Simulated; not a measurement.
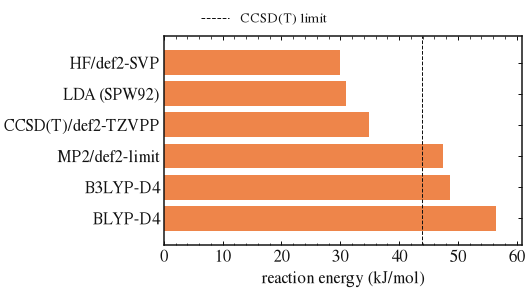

Electronic reaction energy of CH₅FSn ([CH3][SnH2][F]) + H₂ ([H][H]) → CH₆Sn ([CH3][SnH3]) + HF (F) (SMILES in brackets) at several levels (functionals in def2-TZVPP unless a basis is named), isolated molecules at PBE0-D4 triple-zeta geometries, minima by their frequencies, no zero-point or thermal terms. The line is frozen-core CCSD(T) at the basis limit (MP2 extrapolated from triple and quadruple zeta, plus CCSD(T) less MP2 in a smaller set). The distance of HF/def2-SVP and CCSD(T)/def2-TZVPP to the limit includes basis error. Core potentials past Kr. The limit lies 9.0 kJ/mol from CCSD(T)/def2-TZVPP, so the line itself is uncertain by a part of that.

> Which level comes closest to the line (CCSD(T) limit), and which misses most?

Closest MP2/def2-limit (47.5 kJ/mol), against 44.0 kJ/mol; farthest HF/def2-SVP (30.0 kJ/mol).

> Give the values.

```tsv
level	kJ/mol	less CCSD(T) limit
HF/def2-SVP	30.0	−13.9
LDA (SPW92)	30.9	−13.1
CCSD(T)/def2-TZVPP	34.9	−9.0
MP2/def2-limit	47.5	3.6
B3LYP-D4	48.6	4.7
BLYP-D4	56.4	12.5
CCSD(T) limit	44.0	0.0
```

Known limits of this run: outer-core shells are correlated without core-valence functions, which makes the correlated values less sure; spin-orbit coupling is left out, and with Sn it can shift these values.
